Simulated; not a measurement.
## CH$_{4}$O: geometry relaxation (part 3 of 3)

The same run, continued: CH$_{4}$O (disordered cell, 36 atoms in the cell); DFT r2SCAN-D3(BJ), scalar-relativistic, plane waves, PAW, no spin polarisation; cutoff 500 eV, 1×1×1 k-mesh, Fermi–Dirac smearing of 0.05 eV. It belongs to a series of runs on one base structure; here: start relaxed.

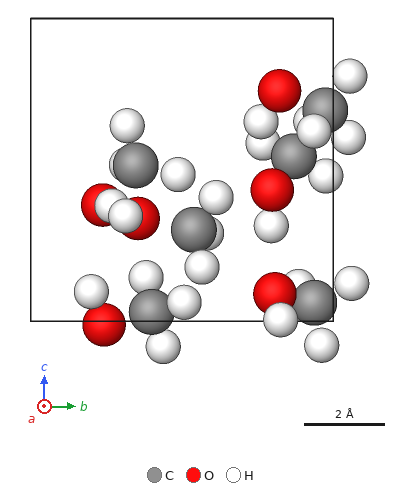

The geometry at step 10 of the log (spheres-only view of the cell of the calculation, along the a axis).

**Trajectory as extended XYZ, continued**
```
36
Lattice="7.6186 0.0000 0.0000 0.0000 7.6186 0.0000 0.0000 0.0000 7.6186" Properties=species:S:1:pos:R:3:forces:R:3 step=6 energy=-5304.88477
C     4.6203    4.1878    2.2685   -0.1010   0.0665   0.1147
O     4.6323    2.7849    2.5521    0.1276  -0.0248   0.0077
H     3.5773    4.4740    2.1349    0.0851  -0.0125   0.0110
H     5.5544    2.5127    2.6156   -0.1427  -0.0178   0.0029
H     5.0311    4.7744    3.1012   -0.0359  -0.1047  -0.0753
H     5.1821    4.4197    1.3624   -0.0040  -0.0179  -0.0366
C     6.7257    7.0298    0.3647   -0.1992   0.0213  -0.0157
O     7.5460    5.9103    0.7481    0.1167   0.2236  -0.2164
H     5.6873    6.7948    0.6521    0.4340   0.0823  -0.0882
H     8.3103    5.9065    0.1576   -0.1311   0.0247   0.0867
H     7.0576    7.9480    0.8699   -0.0578  -0.1747  -0.1050
H     6.7544    7.1927   -0.7241    0.0025  -0.0802   0.3914
C     1.4001    2.7518    3.9612   -0.0410  -0.0746  -0.1394
O     1.7864    1.7143    3.0587    0.1316   0.0743   0.0868
H     0.3142    2.6652    4.0944    0.1521   0.0049  -0.0378
H     2.7527    1.7116    3.0004   -0.1211   0.1851   0.0327
H     1.8660    2.6323    4.9451   -0.0085  -0.0475   0.0045
H     1.6261    3.7522    3.5648   -0.0377  -0.0834   0.0255
C     4.2628    7.4576    5.3606    0.0222   0.0950  -0.0876
O     3.5428    6.4494    6.0600   -0.0103  -0.0850  -0.0960
H     4.6485    8.1571    6.1064   -0.0912  -0.0823  -0.0931
H     3.1529    5.8678    5.3972    0.0245   0.0719  -0.0012
H     5.1156    7.0410    4.8004   -0.1490   0.0528   0.1074
H     3.6166    8.0066    4.6646    0.0509  -0.0698   0.0849
C     1.0647    3.0796    0.2982   -0.0629  -0.1642   0.1373
O     1.7837    2.0021   -0.2965    0.1238  -0.0148   0.2940
H     0.3164    3.4112   -0.4271    0.1431  -0.0669   0.0942
H     2.3900    1.6450    0.3718   -0.3180   0.1707  -0.1611
H     0.5603    2.7656    1.2301    0.1698   0.1489  -0.3548
H     1.7303    3.9237    0.5376   -0.0932  -0.1237  -0.0338
C     0.5384    6.5568    4.0745   -0.1662   0.0087  -0.0424
O     1.5986    6.1778    3.2054   -0.2160  -0.0528   0.0068
H     0.9800    7.0560    4.9385   -0.0361  -0.0303  -0.0309
H     1.1656    5.9897    2.3580    0.0698   0.0348  -0.0061
H    -0.1526    7.2654    3.5850    0.2255  -0.1830   0.1687
H    -0.0390    5.6727    4.4086    0.1440   0.2436  -0.0353
36
Lattice="7.6186 0.0000 0.0000 0.0000 7.6186 0.0000 0.0000 0.0000 7.6186" Properties=species:S:1:pos:R:3:forces:R:3 step=7 energy=-5305.00964
C     4.6016    4.1439    2.2803   -0.0697   0.1138   0.0569
O     4.5893    2.7394    2.5575    0.1322   0.0001   0.0012
H     3.5631    4.4540    2.1645    0.0895  -0.0307   0.0173
H     5.5047    2.4461    2.6146   -0.1120  -0.0337   0.0171
H     5.0400    4.7155    3.1092   -0.0399  -0.1025  -0.0903
H     5.1509    4.3652    1.3616   -0.0283  -0.0237   0.0238
C     6.7846    7.0687    0.3991   -0.2035  -0.0429  -0.1508
O     7.6639    5.9773    0.7247   -0.1556   0.1636   0.0098
H     5.7705    6.7960    0.7351    0.4271   0.0812  -0.0950
H     8.3927    6.0002    0.1001    0.1156   0.0596  -0.0822
H     7.1102    7.9906    0.8941   -0.0327  -0.0893  -0.0549
H     6.7529    7.2427   -0.6893    0.0084  -0.0743   0.4229
C     1.4071    2.7400    3.9558   -0.0452  -0.1044  -0.2267
O     1.8896    1.7604    3.0292    0.2495   0.2199   0.1417
H     0.3221    2.5823    4.0546    0.2520   0.0195  -0.0456
H     2.8571    1.8685    2.9690   -0.3280   0.0990   0.0285
H     1.8558    2.6126    4.9480   -0.0250  -0.0441  -0.0068
H     1.5827    3.7683    3.5993   -0.0583  -0.1788   0.0557
C     4.1872    7.4497    5.3382    0.0456   0.0561  -0.0090
O     3.4772    6.3969    5.9836    0.0041  -0.0726  -0.1249
H     4.5356    8.1320    6.1174   -0.0829  -0.0866  -0.0880
H     3.1081    5.8407    5.2872    0.0161   0.0728   0.0110
H     5.0632    7.0744    4.7860   -0.1185   0.0267   0.0975
H     3.5458    8.0033    4.6458   -0.0048  -0.0280   0.0362
C     1.0548    3.0654    0.2640   -0.1501  -0.1105   0.0962
O     1.7676    1.9506   -0.2568    0.1210  -0.0578   0.2281
H     0.3484    3.3897   -0.5083    0.1595  -0.0582   0.1601
H     2.3143    1.5971    0.4615   -0.2497   0.1378  -0.1276
H     0.5008    2.8001    1.1814    0.1419   0.1186  -0.3047
H     1.7295    3.8982    0.5063   -0.0741  -0.0665  -0.0341
C     0.5685    6.5742    4.1131   -0.1391   0.0127   0.0214
O     1.5954    6.1440    3.2322   -0.0812  -0.0136   0.1099
H     1.0406    7.0484    4.9759   -0.0276  -0.0366  -0.0504
H     1.1633    6.0127    2.3753    0.0057   0.0048  -0.1128
H    -0.0899    7.3159    3.6367    0.1418  -0.1034   0.0939
H    -0.0493    5.7234    4.4539    0.1162   0.1720  -0.0256
36
Lattice="7.6186 0.0000 0.0000 0.0000 7.6186 0.0000 0.0000 0.0000 7.6186" Properties=species:S:1:pos:R:3:forces:R:3 step=8 energy=-5305.13304
C     4.6009    4.1176    2.2914    0.0011  -0.0772  -0.0437
O     4.5813    2.7128    2.5672    0.0863   0.0405  -0.0093
H     3.5692    4.4361    2.1940   -0.1094   0.0123  -0.0064
H     5.4905    2.4060    2.6272   -0.0460  -0.0417   0.0239
H     5.0567    4.6756    3.1077    0.0770   0.0580   0.1220
H     5.1330    4.3315    1.3649    0.0221   0.0018  -0.0708
C     6.8535    7.1127    0.4337    0.4623  -0.0669   0.2781
O     7.8079    6.0704    0.7055   -0.0207   0.1167  -0.0947
H     5.8961    6.7871    0.8062   -0.3013  -0.1490   0.2008
H     8.5151    6.1464    0.0548    0.0128   0.0672   0.0479
H     7.1492    8.0436    0.9180    0.0284   0.0602   0.0425
H     6.7619    7.2892   -0.6245   -0.0189   0.0619  -0.4335
C     1.4043    2.7027    3.9336    0.3861  -0.3381  -0.1781
O     1.9595    1.8124    2.9551    0.2443   0.3100   0.2305
H     0.3416    2.4957    3.9880   -0.2923  -0.0780  -0.0178
H     2.9183    2.0046    2.9094   -0.3449  -0.0676   0.0233
H     1.8284    2.5245    4.9303    0.0064  -0.0418  -0.0393
H     1.5420    3.7497    3.6561    0.0121   0.1209  -0.0416
C     4.1012    7.4342    5.3157   -0.1581  -0.1043   0.0302
O     3.4020    6.3240    5.8808    0.0375  -0.0071  -0.1756
H     4.3983    8.0819    6.1357   -0.0323   0.0318   0.0721
H     3.0548    5.8112    5.1394    0.0128   0.0909   0.0427
H     5.0015    7.1124    4.7829    0.0511  -0.0409  -0.0264
H     3.4679    8.0009    4.6292   -0.0330  -0.0027  -0.0068
C     1.0352    3.0478    0.2513    0.3085  -0.1657  -0.0338
O     1.7416    1.8864   -0.1691    0.0924  -0.0658   0.2140
H     0.3916    3.3527   -0.5632   -0.1191   0.0560  -0.2004
H     2.2103    1.5481    0.6105   -0.2446   0.1599  -0.1344
H     0.4310    2.8549    1.1330   -0.1565  -0.0442   0.1762
H     1.7160    3.8694    0.4887    0.0390   0.0547  -0.0052
C     0.5860    6.5982    4.1403    0.0671   0.0092  -0.0361
O     1.5924    6.1022    3.2698   -0.1040   0.0045   0.0086
H     1.0761    7.0427    5.0027    0.0475   0.0264   0.0814
H     1.1796    6.0332    2.3922    0.0602   0.0027  -0.0226
H    -0.0170    7.3728    3.6636   -0.0128   0.0778  -0.0665
H    -0.0781    5.7964    4.4788   -0.0610  -0.0726   0.0489
36
Lattice="7.6186 0.0000 0.0000 0.0000 7.6186 0.0000 0.0000 0.0000 7.6186" Properties=species:S:1:pos:R:3:forces:R:3 step=9 energy=-5305.23378
C     4.6129    4.1088    2.2989    0.0115   0.0061   0.0137
O     4.5919    2.7054    2.5832    0.0423   0.0801  -0.0090
H     3.5756    4.4288    2.2148    0.0380  -0.0180   0.0106
H     5.4967    2.3893    2.6480    0.0041  -0.0230   0.0208
H     5.0862    4.6692    3.1109   -0.0101  -0.0140  -0.0366
H     5.1302    4.3135    1.3586   -0.0201  -0.0041   0.0203
C     6.9209    7.1397    0.4616    0.0240  -0.1280  -0.0185
O     7.9422    6.1492    0.6853   -0.0115   0.1746  -0.1577
H     5.9842    6.7478    0.8735    0.2291   0.0590  -0.0525
H     8.6415    6.2943    0.0336   -0.0588   0.0515   0.1082
H     7.1828    8.0825    0.9494   -0.0239  -0.0319  -0.0162
H     6.7821    7.3266   -0.6081   -0.0019  -0.0363   0.1687
C     1.4079    2.6447    3.9195    0.0214  -0.1639  -0.1885
O     2.0099    1.8135    2.9222    0.0373   0.2360   0.2003
H     0.3366    2.4104    3.9350    0.1098   0.0293  -0.0242
H     2.9585    2.0434    2.9000   -0.1448  -0.1007  -0.0206
H     1.8102    2.4311    4.9190   -0.0094  -0.0208  -0.0455
H     1.5326    3.7121    3.6881   -0.0471  -0.0986   0.0325
C     4.0358    7.4168    5.3046   -0.0405  -0.1147   0.1138
O     3.3459    6.2645    5.7964    0.0729   0.0732  -0.1674
H     4.2942    8.0348    6.1665   -0.0587  -0.0716  -0.0752
H     3.0043    5.8014    5.0197   -0.0097   0.0768   0.0453
H     4.9605    7.1338    4.7817   -0.0598   0.0270   0.0423
H     3.4086    7.9999    4.6251   -0.0021  -0.0165   0.0054
C     1.0122    3.0469    0.2317    0.0076  -0.1250  -0.0041
O     1.7101    1.8480   -0.0941    0.0136  -0.0085   0.2268
H     0.4197    3.3374   -0.6406    0.0861  -0.0594   0.1311
H     2.0932    1.5282    0.7400   -0.1941   0.1762  -0.1447
H     0.3453    2.9060    1.0943    0.0577   0.0366  -0.1567
H     1.7025    3.8628    0.4728   -0.0400  -0.0185  -0.0166
C     0.5851    6.6263    4.1488   -0.0423   0.0184   0.0259
O     1.5869    6.0824    3.3005   -0.1563   0.0218  -0.0761
H     1.0803    7.0508    5.0235   -0.0347  -0.0263  -0.0289
H     1.2078    6.0577    2.4017    0.0994  -0.0083   0.0851
H     0.0264    7.4297    3.6546    0.0647  -0.0601   0.0139
H    -0.1218    5.8508    4.4801    0.0469   0.0806  -0.0257
36
Lattice="7.6186 0.0000 0.0000 0.0000 7.6186 0.0000 0.0000 0.0000 7.6186" Properties=species:S:1:pos:R:3:forces:R:3 step=10 energy=-5305.23378
C     4.6129    4.1088    2.2989    0.0115   0.0060   0.0137
O     4.5919    2.7054    2.5832    0.0417   0.0799  -0.0089
H     3.5756    4.4288    2.2148    0.0381  -0.0180   0.0106
H     5.4967    2.3893    2.6480    0.0045  -0.0231   0.0208
H     5.0862    4.6692    3.1109   -0.0101  -0.0140  -0.0366
H     5.1302    4.3135    1.3586   -0.0202  -0.0041   0.0204
C     6.9209    7.1397    0.4616    0.0238  -0.1280  -0.0185
O     7.9422    6.1492    0.6853   -0.0114   0.1750  -0.1583
H     5.9842    6.7478    0.8735    0.2290   0.0589  -0.0525
H     8.6415    6.2943    0.0336   -0.0593   0.0514   0.1086
H     7.1828    8.0825    0.9494   -0.0239  -0.0319  -0.0161
H     6.7821    7.3266   -0.6081   -0.0019  -0.0364   0.1686
C     1.4079    2.6447    3.9195    0.0214  -0.1639  -0.1885
O     2.0099    1.8135    2.9222    0.0377   0.2366   0.2008
H     0.3366    2.4104    3.9350    0.1097   0.0294  -0.0242
H     2.9585    2.0434    2.9000   -0.1452  -0.1008  -0.0207
H     1.8102    2.4311    4.9190   -0.0093  -0.0208  -0.0455
H     1.5326    3.7121    3.6881   -0.0471  -0.0986   0.0324
C     4.0358    7.4168    5.3046   -0.0404  -0.1147   0.1138
O     3.3459    6.2645    5.7964    0.0729   0.0734  -0.1683
H     4.2942    8.0348    6.1665   -0.0586  -0.0716  -0.0752
H     3.0043    5.8014    5.0197   -0.0095   0.0771   0.0458
H     4.9605    7.1338    4.7817   -0.0598   0.0270   0.0424
H     3.4086    7.9999    4.6251   -0.0022  -0.0165   0.0054
C     1.0122    3.0469    0.2317    0.0076  -0.1250  -0.0041
O     1.7101    1.8480   -0.0941    0.0136  -0.0085   0.2272
H     0.4197    3.3374   -0.6406    0.0860  -0.0594   0.1310
H     2.0932    1.5282    0.7400   -0.1942   0.1763  -0.1450
H     0.3453    2.9060    1.0943    0.0577   0.0365  -0.1567
H     1.7025    3.8628    0.4728   -0.0399  -0.0185  -0.0166
C     0.5851    6.6263    4.1488   -0.0423   0.0183   0.0259
O     1.5869    6.0824    3.3005   -0.1563   0.0218  -0.0761
H     1.0803    7.0508    5.0235   -0.0347  -0.0263  -0.0289
H     1.2078    6.0577    2.4017    0.0994  -0.0083   0.0852
H     0.0264    7.4297    3.6546    0.0646  -0.0600   0.0138
H    -0.1218    5.8508    4.4801    0.0469   0.0805  -0.0257
36
Lattice="7.6186 0.0000 0.0000 0.0000 7.6186 0.0000 0.0000 0.0000 7.6186" Properties=species:S:1:pos:R:3:forces:R:3 step=11 energy=-5305.31541
C     4.6267    4.1093    2.3073    0.0112  -0.0189   0.0148
O     4.6064    2.7116    2.6156    0.0253   0.0466   0.0090
H     3.5888    4.4280    2.2363    0.0157   0.0006   0.0044
H     5.5094    2.3904    2.6790    0.0085  -0.0050   0.0123
H     5.1147    4.6818    3.1010   -0.0039  -0.0051  -0.0205
H     5.1258    4.2972    1.3541   -0.0136  -0.0069   0.0084
C     6.9810    7.1566    0.4851    0.0728  -0.1662   0.0354
O     8.0748    6.2353    0.6594   -0.0303   0.2142  -0.1902
H     6.0960    6.7002    0.9387    0.1742   0.0568  -0.0421
H     8.7550    6.4533    0.0054   -0.0833   0.0301   0.1472
H     7.1975    8.1148    0.9636   -0.0103  -0.0293  -0.0030
H     6.7777    7.3355   -0.5736    0.0152  -0.0407   0.0949
C     1.4062    2.5951    3.9017    0.0001  -0.0722  -0.0971
O     2.0263    1.8002    2.8942    0.0034   0.0896   0.0933
H     0.3382    2.3553    3.8952    0.0396   0.0037  -0.0141
H     2.9739    2.0274    2.8891   -0.0394  -0.0417  -0.0157
H     1.7956    2.3568    4.9000   -0.0001  -0.0146  -0.0277
H     1.5220    3.6689    3.7038   -0.0187  -0.0587   0.0236
C     3.9928    7.4015    5.3056   -0.0540  -0.1247   0.1029
O     3.3093    6.2259    5.7426    0.0484   0.0729  -0.1475
H     4.2216    7.9938    6.1913   -0.0303  -0.0241  -0.0359
H     2.9534    5.8105    4.9447   -0.0173   0.0504   0.0490
H     4.9314    7.1492    4.7944   -0.0217   0.0168   0.0194
H     3.3730    7.9974    4.6310   -0.0059  -0.0042  -0.0036
C     0.9944    3.0442    0.2141    0.0298  -0.1342  -0.0150
O     1.6797    1.8158   -0.0165   -0.0316   0.0385   0.1733
H     0.4518    3.3046   -0.6967    0.0424  -0.0319   0.0812
H     1.9988    1.5379    0.8589   -0.1235   0.1208  -0.1098
H     0.2799    2.9604    1.0446    0.0404   0.0114  -0.1050
H     1.6873    3.8577    0.4497   -0.0200   0.0027  -0.0106
C     0.5664    6.6421    4.1402   -0.0155   0.0003  -0.0098
O     1.5743    6.0552    3.3267   -0.1705   0.0290  -0.0841
H     1.0492    7.0441    5.0315   -0.0283  -0.0088  -0.0098
H     1.2406    6.0647    2.4087    0.1060   0.0002   0.0878
H     0.0618    7.4668    3.6256    0.0505  -0.0505   0.0145
H    -0.1819    5.8987    4.4486    0.0348   0.0532  -0.0302
36
Lattice="7.6186 0.0000 0.0000 0.0000 7.6186 0.0000 0.0000 0.0000 7.6186" Properties=species:S:1:pos:R:3:forces:R:3 step=12 energy=-5305.37558
C     4.6373    4.1064    2.3175    0.0181  -0.0122   0.0040
O     4.6242    2.7174    2.6610    0.0094   0.0272   0.0178
H     3.5982    4.4230    2.2596    0.0049   0.0014   0.0062
H     5.5277    2.3957    2.7140    0.0039   0.0023   0.0074
H     5.1408    4.6986    3.0865   -0.0041  -0.0056  -0.0184
H     5.1150    4.2713    1.3489   -0.0136  -0.0114   0.0150
C     7.0371    7.1595    0.5078    0.1462  -0.1451   0.0437
O     8.1944    6.3140    0.6456   -0.0661   0.1993  -0.1322
H     6.2009    6.6437    0.9855    0.1329   0.0358  -0.0212
H     8.8642    6.6136    0.0134   -0.0935   0.0222   0.1082
H     7.2013    8.1297    0.9832   -0.0174  -0.0371  -0.0031
H     6.7906    7.3261   -0.5424    0.0092  -0.0295   0.0432
C     1.4017    2.5497    3.8860    0.0061  -0.0054  -0.0180
O     2.0451    1.7837    2.8753   -0.0153   0.0166   0.0246
H     0.3375    2.2996    3.8606    0.0141  -0.0097  -0.0140
H     2.9912    2.0147    2.8858    0.0026  -0.0128  -0.0117
H     1.7816    2.2978    4.8843   -0.0068  -0.0179  -0.0181
H     1.5069    3.6281    3.7134   -0.0070  -0.0322   0.0033
C     3.9583    7.3901    5.3137   -0.0561  -0.0897   0.0485
O     3.2668    6.2070    5.7067    0.0426   0.0628  -0.0804
H     4.1650    7.9661    6.2147   -0.0167  -0.0117  -0.0140
H     2.8917    5.8334    4.8967   -0.0093   0.0312   0.0288
H     4.9084    7.1527    4.8173   -0.0074   0.0056   0.0177
H     3.3536    7.9989    4.6365    0.0011   0.0015   0.0024
C     0.9752    3.0428    0.1940    0.0183  -0.1075  -0.0154
O     1.6470    1.7967    0.0319   -0.0452   0.0702   0.1003
H     0.4618    3.2786   -0.7380    0.0196  -0.0165   0.0260
H     1.9255    1.5577    0.9322   -0.0388   0.0500  -0.0461
H     0.2331    2.9977    1.0020    0.0144   0.0103  -0.0545
H     1.6695    3.8569    0.4211   -0.0086   0.0045  -0.0101
C     0.5438    6.6512    4.1207    0.0106  -0.0051  -0.0202
O     1.5623    6.0383    3.3397   -0.1377   0.0222  -0.0761
H     1.0053    7.0258    5.0354   -0.0386  -0.0095  -0.0194
H     1.2859    6.0934    2.4041    0.0705  -0.0052   0.0899
H     0.0909    7.4970    3.5945    0.0307  -0.0406   0.0180
H    -0.2398    5.9313    4.3918    0.0269   0.0426  -0.0322
36
Lattice="7.6186 0.0000 0.0000 0.0000 7.6186 0.0000 0.0000 0.0000 7.6186" Properties=species:S:1:pos:R:3:forces:R:3 step=13 energy=-5305.42116
C     4.6414    4.1005    2.3314    0.0171  -0.0026  -0.0061
O     4.6342    2.7241    2.7229    0.0101   0.0314   0.0169
H     3.6016    4.4180    2.2907    0.0066   0.0024   0.0056
H     5.5379    2.3999    2.7562   -0.0023  -0.0036   0.0047
H     5.1666    4.7172    3.0662   -0.0111  -0.0180  -0.0251
H     5.0922    4.2314    1.3441   -0.0208  -0.0150   0.0321
C     7.0933    7.1511    0.5365    0.1532  -0.1557   0.0526
O     8.3205    6.4058    0.6350   -0.1567   0.1752  -0.1024
H     6.3239    6.5687    1.0516    0.1465   0.0857  -0.0547
H     8.9565    6.7853    0.0113   -0.0786   0.0222   0.0961
H     7.1914    8.1373    0.9998   -0.0125  -0.0700  -0.0050
H     6.7916    7.2882   -0.5045    0.0224  -0.0451   0.0611
C     1.3982    2.5170    3.8703   -0.0042   0.0171   0.0127
O     2.0579    1.7702    2.8574    0.0138  -0.0129   0.0082
H     0.3360    2.2621    3.8257    0.0037  -0.0026  -0.0110
H     3.0039    2.0030    2.8801    0.0066   0.0012   0.0066
H     1.7653    2.2497    4.8692   -0.0011  -0.0132  -0.0210
H     1.5010    3.5981    3.7169   -0.0072  -0.0287   0.0039
C     3.9368    7.3867    5.3270   -0.0243  -0.0398   0.0205
O     3.2369    6.2017    5.6870    0.0095   0.0361  -0.0594
H     4.1227    7.9531    6.2387   -0.0085  -0.0032  -0.0122
H     2.8485    5.8593    4.8689   -0.0068   0.0137   0.0284
H     4.8989    7.1568    4.8497   -0.0070   0.0055   0.0154
H     3.3493    8.0048    4.6427    0.0069   0.0029   0.0086
C     0.9554    3.0408    0.1678    0.0137  -0.0748  -0.0280
O     1.6334    1.7911    0.0718   -0.0506   0.0907   0.0713
H     0.4643    3.2419   -0.7843    0.0198  -0.0244   0.0309
H     1.8932    1.5957    0.9900   -0.0309   0.0156  -0.0565
H     0.1913    3.0245    0.9567    0.0100  -0.0037  -0.0413
H     1.6403    3.8666    0.3811   -0.0066   0.0066  -0.0107
C     0.5097    6.6510    4.0911    0.0041  -0.0101  -0.0123
O     1.5365    6.0057    3.3484   -0.1088   0.0261  -0.0788
H     0.9435    6.9960    5.0311   -0.0362  -0.0110  -0.0261
H     1.3231    6.1057    2.3996    0.0628   0.0080   0.0789
H     0.1154    7.5191    3.5544    0.0330  -0.0498   0.0303
H    -0.3129    5.9602    4.3184    0.0341   0.0443  -0.0343
```

**Summary**

```csv
quantity,value
outcome,converged
electrons treated,84
free energy,−5305.4212 eV
Fermi energy,−0.346 eV
final volume,442.20 Å³
largest force (length of the vector) at the end,0.256 eV/Å
wall time,3.2 min
peak memory,0.91 GiB
```

**Remarks**

Notes on the run: the dispersion correction has no parameters fitted for this combination and takes those fitted for r2SCAN with other terms. The input asks for low accuracy. The k-point mesh may be coarse for a cell of this size, so the results may not be converged.

Hardware used: one thread of Intel Xeon Platinum 8488C (Sapphire Rapids). The host was shared, and the program was a development build.
